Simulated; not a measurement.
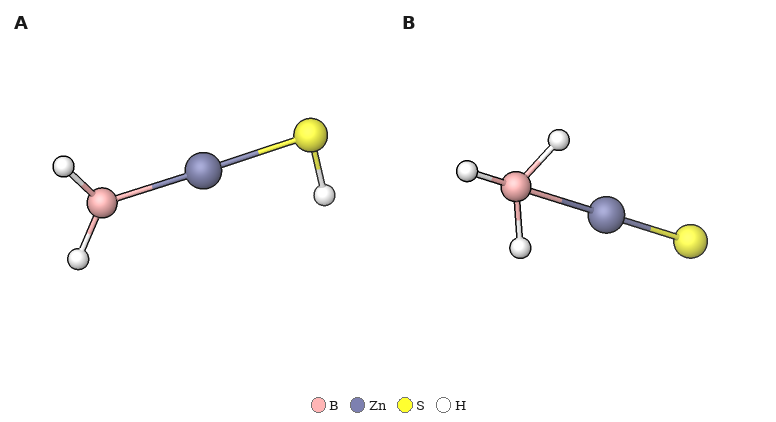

2 stationary structures of one formula. Geometries: PBE0-D4/def2-TZVP. Electronic energies: PBE0-D4/def2-TZVP, without zero-point energy. No frequency run is at hand to confirm each as a minimum.

Which is lowest in energy, and by how much?

Answer. A is lowest; B lies 36.0 kcal/mol above it.

Give E(B) − E(A) in kcal/mol at these levels too: PBE0-D4/def2-TZVPP; B3LYP-D4/def2-TZVPP; PBE-D4/def2-TZVPP; PBE0-D4/def2-TZVP; r2SCAN-D4/def2-TZVPP; RHF-CCSD(T) (frozen core) with 3s3p of Cu, Zn/def2-TZVPP; ωB97M-V/def2-TZVPP.

```
                                                   level  E(B) − E(A) (kcal/mol)
                                      PBE0-D4/def2-TZVPP                   +36.0
                                     B3LYP-D4/def2-TZVPP                   +34.5
                                       PBE-D4/def2-TZVPP                   +28.5
                                       PBE0-D4/def2-TZVP                   +36.0
                                    r2SCAN-D4/def2-TZVPP                   +30.3
RHF-CCSD(T) (frozen core) with 3s3p of Cu, Zn/def2-TZVPP                   +36.6
                                      ωB97M-V/def2-TZVPP                   +42.0
```

Cost: 14 timed runs behind this (inputs of 6 atoms) needed 1.9 to 60 s of wall time each (median 6.5 s), on 2 threads of Arm Neoverse V2. For example: PBE-D4/def2-TZVPP (2 runs), 1.9 to 3.6 s each; PBE0-D4/def2-TZVPP (2 runs), 2.9 to 3.5 s each; wB97M-V/def2-TZVPP (2 runs), 8.5 to 11 s each; PBE0-D4/def2-TZVP, 60 s. Each time covers all that its run computed. The hosts were shared, and the program was a development build.
